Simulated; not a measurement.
# C2H5FOSi: harmonic frequencies at the relaxed geometry from a Python script

At which frequencies does C2H5FOSi vibrate? Wanted for C2H5FOSi: harmonic frequencies at the relaxed geometry. SMILES: C[Si]1(F)CO1.

All numbers are computed with an electronic-structure code through its Python package. Level of theory: B3LYP/def2-SVP.

## (1) Starting point

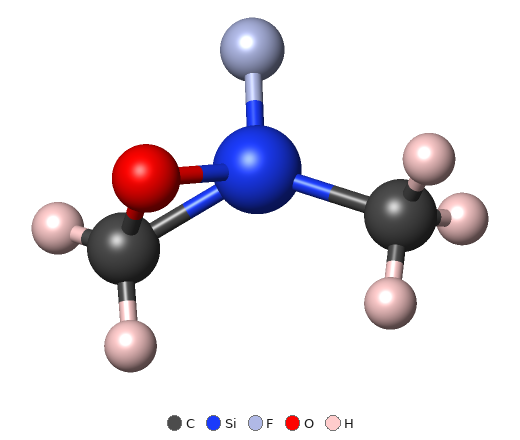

The starting structure, viewed from a chosen angle; carbon dark grey, silicon blue, fluorine light blue, oxygen red, hydrogen pink.

The script holds or builds the structure itself.

## (2) Script

The input, freq_c2h5fosi.py:

```python
"""Vibrations of C2H5FOSi."""

import itertools

import dft as az
from ase.data import atomic_numbers, covalent_radii
import numpy as np


def main() -> None:
    geometry_ang = [
        ("C", (0.1787, -1.1932, 1.0431)),
        ("Si", (0.5198, 0.1595, -0.1364)),
        ("F", (2.0242, 0.4557, -0.4353)),
        ("C", (-0.5984, 1.0646, -1.1755)),
        ("O", (-0.2777, 1.5778, 0.075)),
        ("H", (0.6077, -2.0795, 0.7584)),
        ("H", (0.4885, -0.9047, 2.0504)),
        ("H", (-0.9074, -1.325, 1.0811)),
        ("H", (-1.6629, 0.6577, -1.2194)),
        ("H", (-0.2893, 1.5359, -2.0385)),
    ]
    c2h5fosi = az.Crystal.molecule()
    for symbol, xyz in geometry_ang:
        c2h5fosi = c2h5fosi.atom(symbol, xyz)

    setup = (
        c2h5fosi.calculation()
        .basis(gaussian="def2-SVP")
        .functional("B3LYP")
    )
    symbols = [site.symbol for site in c2h5fosi.cartesian_sites]
    start = np.array([site.position_ang for site in c2h5fosi.cartesian_sites], dtype=float)
    r = setup.relax(force_tolerance=0.003).run().report
    end = np.array(r["positions_ang"])

    # pairs closer than 1.2 times the sum of covalent radii, before or after
    radius = [covalent_radii[atomic_numbers[s]] for s in symbols]
    span = lambda where, i, j: np.linalg.norm(where[i] - where[j])
    bonded = [(i, j) for i, j in itertools.combinations(range(len(symbols)), 2) if min(span(start, i, j), span(end, i, j)) < 1.2 * (radius[i] + radius[j])]
    print("pair        before    after (A)")
    for i, j in bonded:
        print(f"{symbols[i]}{i}-{symbols[j]}{j}".ljust(10), f"{span(start, i, j):8.4f} {span(end, i, j):8.4f}")

    # same settings at the minimum
    minimum = az.Crystal.molecule()
    for symbol, place in zip(symbols, end):
        minimum = minimum.atom(symbol, place.tolist())
    vibrating = (
        minimum.calculation()
        .basis(gaussian="def2-SVP")
        .functional("B3LYP")
        .phonons(temperatures=(298.15, 498.15, 100))
    )
    vib = vibrating.run().report["vibrations"]
    sums = vib["harmonic_sums"]
    modes = [m["omega_inv_cm"] for m in sums["modes_at_gamma"] if m["rigid_motion"] == "no"]
    print("frequencies (1/cm):", " ".join(f"{w:.0f}" for w in modes))
    print("imaginary modes:", sum(w < 0 for w in modes), " zero-point energy:", round(sums["zero_point_energy_ev"], 4), "eV")
    print("T (K)   F_vib (eV)   S_vib (meV/K)   C_vib (meV/K)")
    for row in zip(sums["temperatures_k"], sums["vibrational_free_energy_ev"], vib["entropy_ev_per_k"], vib["heat_capacity_ev_per_k"]):
        print(f"{row[0]:6.1f} {row[1]:11.4f} {1000 * row[2]:13.4f} {1000 * row[3]:15.4f}")

    # all hydrogen replaced by deuterium
    heavier = vibrating.phonons(masses={"H": 2.014102}).run().report["vibrations"]["harmonic_sums"]
    print("deuterated (1/cm):", " ".join(f"{m['omega_inv_cm']:.0f}" for m in heavier["modes_at_gamma"] if m["rigid_motion"] == "no"))
    print("zero-point energy falls by", round(sums["zero_point_energy_ev"] - heavier["zero_point_energy_ev"], 4), "eV")


if __name__ == "__main__":
    main()
```

## (3) What the engine is handed

The engine receives this input (first run):

```yaml
crystal:
  periodic: [false, false, false]
  atoms:
    - { symbol: C, position_ang: [0.1787, -1.1932, 1.0431] }
    - { symbol: Si, position_ang: [0.5198, 0.1595, -0.1364] }
    - { symbol: F, position_ang: [2.0242, 0.4557, -0.4353] }
    - { symbol: C, position_ang: [-0.5984, 1.0646, -1.1755] }
    - { symbol: O, position_ang: [-0.2777, 1.5778, 0.075] }
    - { symbol: H, position_ang: [0.6077, -2.0795, 0.7584] }
    - { symbol: H, position_ang: [0.4885, -0.9047, 2.0504] }
    - { symbol: H, position_ang: [-0.9074, -1.325, 1.0811] }
    - { symbol: H, position_ang: [-1.6629, 0.6577, -1.2194] }
    - { symbol: H, position_ang: [-0.2893, 1.5359, -2.0385] }
basis:
  gaussian:
    orbitals: def2-SVP
hamiltonian:
  xc: b3lyp
relax:
  f_tol: 0.003
```

## (4) The run

The run is started by

```console
$ python freq_c2h5fosi.py
```

The log of the run:

```text
pair        before    after (A)
C0-Si1       1.8268   1.8510
C0-H5        1.0250   1.1011
C0-H6        1.0926   1.1023
C0-H7        1.0947   1.1001
Si1-F2       1.5621   1.6227
Si1-C3       1.7746   1.8117
Si1-O4       1.6408   1.6650
C3-O4        1.3892   1.5064
C3-H8        1.1405   1.0994
C3-H9        1.0307   1.0992
frequencies (1/cm): 119 195 212 269 291 582 704 741 770 795 814 910 1058 1090 1138 1282 1425 1426 1447 3040 3070 3129 3147 3153
imaginary modes: 0  zero-point energy: 1.9099 eV
T (K)   F_vib (eV)   S_vib (meV/K)   C_vib (meV/K)
 298.1      1.8434        0.5408          0.6695
 398.1      1.7781        0.7645          0.8815
 498.1      1.6907        0.9812          1.0530
deuterated (1/cm): 86 169 191 251 282 537 546 619 638 676 735 822 876 942 989 1026 1028 1030 1127 2184 2227 2316 2332 2348
zero-point energy falls by 0.4235 eV
```

Wall time 6.2 min (1 thread of Arm Neoverse V2, shared host); peak memory 0.28 GiB.

## (5) What changed from run to run

The engine's inputs for the other runs:

Run 2, against run 1:

```diff
@@ -4,10 +4,10 @@
-    - { symbol: C, position_ang: [0.1787, -1.1932, 1.0431] }
-    - { symbol: Si, position_ang: [0.5198, 0.1595, -0.1364] }
-    - { symbol: F, position_ang: [2.0242, 0.4557, -0.4353] }
-    - { symbol: C, position_ang: [-0.5984, 1.0646, -1.1755] }
-    - { symbol: O, position_ang: [-0.2777, 1.5778, 0.075] }
-    - { symbol: H, position_ang: [0.6077, -2.0795, 0.7584] }
-    - { symbol: H, position_ang: [0.4885, -0.9047, 2.0504] }
-    - { symbol: H, position_ang: [-0.9074, -1.325, 1.0811] }
-    - { symbol: H, position_ang: [-1.6629, 0.6577, -1.2194] }
-    - { symbol: H, position_ang: [-0.2893, 1.5359, -2.0385] }
+    - { symbol: C, position_ang: [0.1761929017374722, -1.1879041232330463, 1.0744188672249344] }
+    - { symbol: Si, position_ang: [0.4885735438067514, 0.2171603995490419, -0.08934063028646326] }
+    - { symbol: F, position_ang: [2.088051110865045, 0.36508627807842964, -0.3197665174771901] }
+    - { symbol: C, position_ang: [-0.6531790879574886, 1.0068905807497524, -1.2533639180261535] }
+    - { symbol: O, position_ang: [-0.35950901446893924, 1.6397235349318828, 0.08180126965067601] }
+    - { symbol: H, position_ang: [0.6112725586242338, -2.125982601513123, 0.6962098979690021] }
+    - { symbol: H, position_ang: [0.6358899366615124, -0.9729836746088473, 2.052991487403661] }
+    - { symbol: H, position_ang: [-0.9053703900684757, -1.3268675837857005, 1.2198324254622188] }
+    - { symbol: H, position_ang: [-1.7086406113812285, 0.7202020382079546, -1.3647577347755064] }
+    - { symbol: H, position_ang: [-0.29008094781888316, 1.6134751516236554, -2.0951251471451795] }
@@ -19,2 +19,5 @@
-relax:
-  f_tol: 0.003
+phonons:
+  temperatures:
+    t_min: 298.15
+    t_max: 498.15
+    t_step: 100.0
```

Run 3, against run 1:

```diff
@@ -4,10 +4,10 @@
-    - { symbol: C, position_ang: [0.1787, -1.1932, 1.0431] }
-    - { symbol: Si, position_ang: [0.5198, 0.1595, -0.1364] }
-    - { symbol: F, position_ang: [2.0242, 0.4557, -0.4353] }
-    - { symbol: C, position_ang: [-0.5984, 1.0646, -1.1755] }
-    - { symbol: O, position_ang: [-0.2777, 1.5778, 0.075] }
-    - { symbol: H, position_ang: [0.6077, -2.0795, 0.7584] }
-    - { symbol: H, position_ang: [0.4885, -0.9047, 2.0504] }
-    - { symbol: H, position_ang: [-0.9074, -1.325, 1.0811] }
-    - { symbol: H, position_ang: [-1.6629, 0.6577, -1.2194] }
-    - { symbol: H, position_ang: [-0.2893, 1.5359, -2.0385] }
+    - { symbol: C, position_ang: [0.1761929017374722, -1.1879041232330463, 1.0744188672249344] }
+    - { symbol: Si, position_ang: [0.4885735438067514, 0.2171603995490419, -0.08934063028646326] }
+    - { symbol: F, position_ang: [2.088051110865045, 0.36508627807842964, -0.3197665174771901] }
+    - { symbol: C, position_ang: [-0.6531790879574886, 1.0068905807497524, -1.2533639180261535] }
+    - { symbol: O, position_ang: [-0.35950901446893924, 1.6397235349318828, 0.08180126965067601] }
+    - { symbol: H, position_ang: [0.6112725586242338, -2.125982601513123, 0.6962098979690021] }
+    - { symbol: H, position_ang: [0.6358899366615124, -0.9729836746088473, 2.052991487403661] }
+    - { symbol: H, position_ang: [-0.9053703900684757, -1.3268675837857005, 1.2198324254622188] }
+    - { symbol: H, position_ang: [-1.7086406113812285, 0.7202020382079546, -1.3647577347755064] }
+    - { symbol: H, position_ang: [-0.29008094781888316, 1.6134751516236554, -2.0951251471451795] }
@@ -19,2 +19,7 @@
-relax:
-  f_tol: 0.003
+phonons:
+  temperatures:
+    t_min: 298.15
+    t_max: 498.15
+    t_step: 100.0
+  masses:
+    - { species: H, mass: 2.014102 }
```

Lines on the test bed's own set-up are left out of the output.

A comment line of the script is reworded here; the code is as run.

## (6) What each run gave

One row for each of the 3 runs:

```tsv
run	kind of run	energy from run 1 (eV)	SCF cycles in all	CPU time (s)
1	relaxation	0.0000	80	45
2	phonons	0.0000	375	170
3	phonons	0.0000	375	160
```

## (7) The relaxation of run 1, step by step

Relaxation path:

| step | E - E(step 1) (eV) | largest force component (eV/Å) |
| --- | --- | --- |
| 1 | 0.0000 | 3.3240 |
| 2 | -0.4545 | 1.5208 |
| 3 | -0.5682 | 0.6146 |
| 4 | -0.5830 | 0.4529 |
| 5 | -0.6053 | 0.1563 |
| 6 | -0.6081 | 0.0594 |
| 7 | -0.6085 | 0.0333 |
| 8 | -0.6087 | 0.0121 |
| 9 | -0.6088 | 0.0052 |
| 10 | -0.6088 | 0.0020 |

Step 1 is the start.

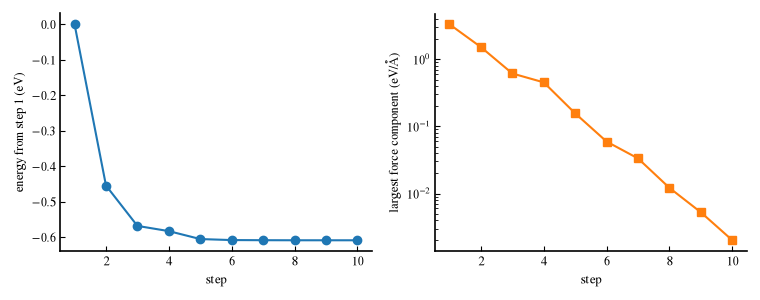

Energy and largest force along the relaxation.

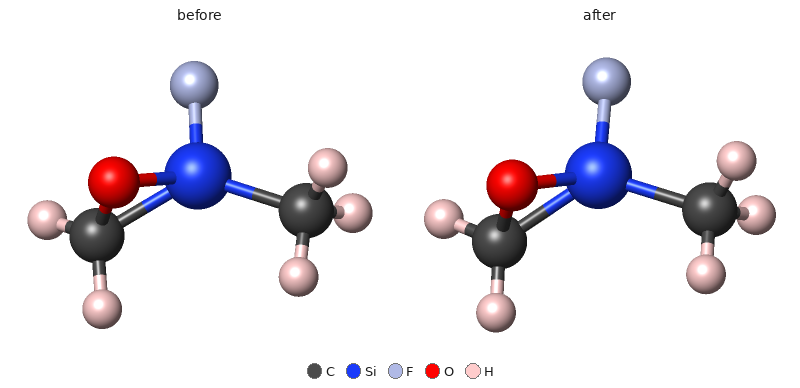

The structure before (left) and after (right) the relaxation, drawn at the same scale.

Before: Bond lengths: C1–Si2 1.827 Å, Si2–F3 1.562 Å, Si2–C4 1.775 Å, Si2–O5 1.641 Å, C4–O5 1.389 Å, C1–H6 1.025 Å, C1–H7 1.093 Å, C1–H8 1.095 Å, C4–H9 1.140 Å, C4–H10 1.031 Å. Angles (14 of 19 angles, heavy atoms first): C1–Si2–F3 116.3°, C1–Si2–C4 129.6°, C1–Si2–O5 117.8°, F3–Si2–C4 113.5°, F3–Si2–O5 109.2°, C4–Si2–O5 47.8°, Si2–C4–O5 61.0°, Si2–O5–C4 71.2°, Si2–C1–H6 112.5°, Si2–C1–H7 110.3°, Si2–C1–H8 107.3°, Si2–C4–H9 115.4°, Si2–C4–H10 122.3°, O5–C4–H9 112.5°.

After: Bond lengths: C1–Si2 1.851 Å, Si2–F3 1.623 Å, Si2–C4 1.812 Å, Si2–O5 1.665 Å, C4–O5 1.506 Å, C1–H6 1.101 Å, C1–H7 1.102 Å, C1–H8 1.100 Å, C4–H9 1.099 Å, C4–H10 1.099 Å. Angles (14 of 19 angles, heavy atoms first): C1–Si2–F3 109.0°, C1–Si2–C4 128.9°, C1–Si2–O5 119.9°, F3–Si2–C4 119.4°, F3–Si2–O5 116.0°, C4–Si2–O5 51.1°, Si2–C4–O5 59.4°, Si2–O5–C4 69.5°, Si2–C1–H6 111.4°, Si2–C1–H7 109.9°, Si2–C1–H8 110.2°, Si2–C4–H9 123.8°, Si2–C4–H10 121.6°, O5–C4–H9 112.7°.

## (8) Harmonic frequencies

Frequencies (cm⁻¹; negative: imaginary): 119, 195, 212, 269, 291, 582, 704, 741, 770, 795, 814, 910, 1058, 1090, 1138, 1282, 1425, 1426, 1447, 3040, 3070, 3129, 3147, 3153.

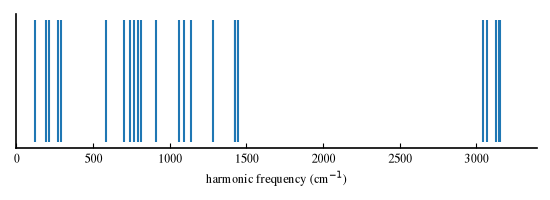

The harmonic frequencies as lines of equal height (no intensities).

## (9) Summary of results

| quantity | value |
| --- | --- |
| runs compared | 3 |
| highest frequency | 3153 cm⁻¹ |
| imaginary modes | 0 |
| zero-point energy | 1.910 eV |

In words: Run 1: The relaxation took 9 moves; the largest shift is 0.165 Å, of atom 9 (H). All frequencies are real, so the geometry is a minimum. The values are harmonic; measured fundamentals also hold anharmonic shifts, mostly downward for stretches. The frequencies are harmonic and unscaled, in a modest basis. The result belongs to the one conformer reached from this start, and soft torsions count as harmonic oscillators. b3lyp holds the VWN-RPA fit, as in Gaussian; the form of ORCA and Turbomole is b3lyp5.
